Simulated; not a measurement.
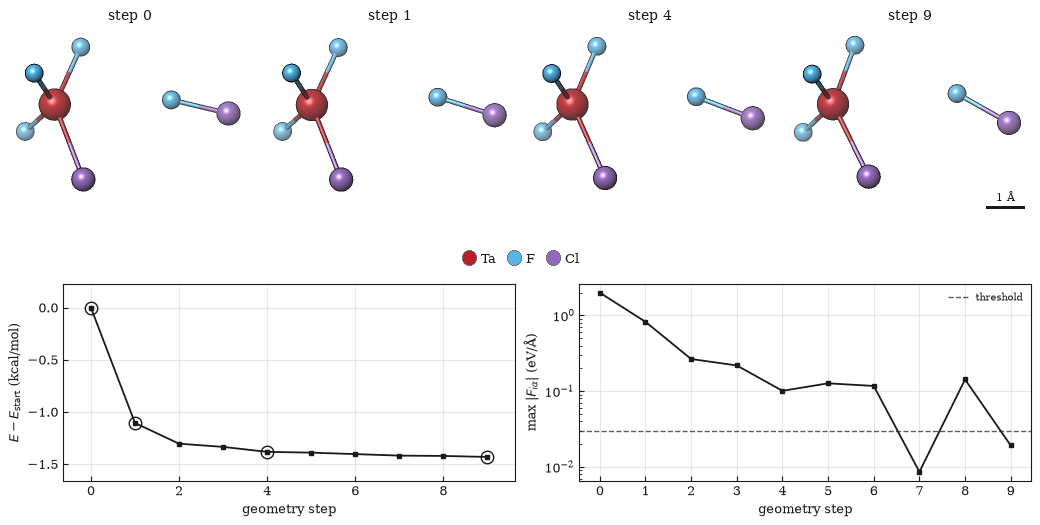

Frames of a relaxation of TaCl₂F₄ (multiplicity 2), marked on the history of the run. Style: ball-and-stick. Shown at a tilt.

The run was meant to prepare an end point of a later path (reaction) calculation, from a guessed geometry; whether the relaxed structure still is that end point isn't judged here.

Computed with UHF/def2-SVP. Set-up: collinear spin; force threshold 0.03 eV/Å; at most 50 steps.

> Describe the path.

The energy falls by 1.43 kcal/mol in 9 geometry steps. The largest force component goes from 2 to 0.019 eV/Å. The forces were under the threshold at step 7 (counted from 0), but the run went on from there. A Cl atom moves most after the best rigid fit: 0.28 Å. By element the largest moves are Cl 0.28 Å, F 0.25 Å, Ta 0.05 Å. Among the contacts that change: F–Ta 3.133 → 3.348 Å, Cl–F 1.568 → 1.619 Å. From step 0 to 1: an F atom moves most (0.19 Å), energy −1.11 kcal/mol. From step 1 to 4: a Cl atom moves most (0.12 Å), energy −0.28 kcal/mol. From step 4 to 9: a Cl atom moves most (0.17 Å), energy −0.05 kcal/mol.

| step | E − E(0), kcal/mol | largest force component, eV/Å |
| --- | --- | --- |
| 0 | 0.00 | 1.9968 |
| 1 | -1.11 | 0.8236 |
| 2 | -1.30 | 0.2658 |
| 3 | -1.33 | 0.2186 |
| 4 | -1.38 | 0.1010 |
| 5 | -1.39 | 0.1269 |
| 6 | -1.40 | 0.1171 |
| 7 | -1.42 | 0.0086 |
| 8 | -1.42 | 0.1426 |
| 9 | -1.43 | 0.0192 |

Limits of the set-up: the start holds two separate molecules, 2.8 Å apart at their closest, whose relative position is a soft coordinate and is computed without a dispersion correction; Hartree-Fock leaves out electron correlation.

The run behind this (7 atoms in its input) took 33 s of wall time on 4 threads of Arm Neoverse V2, with a peak memory of 0.47 GiB. The command was `dft run input.yaml --threads 4 --pin off --max-ram 5120MiB --backend cpu --events-out ev --progress --plain --runs-dir out`. The host was shared, so the time is rough. The program was a development build.
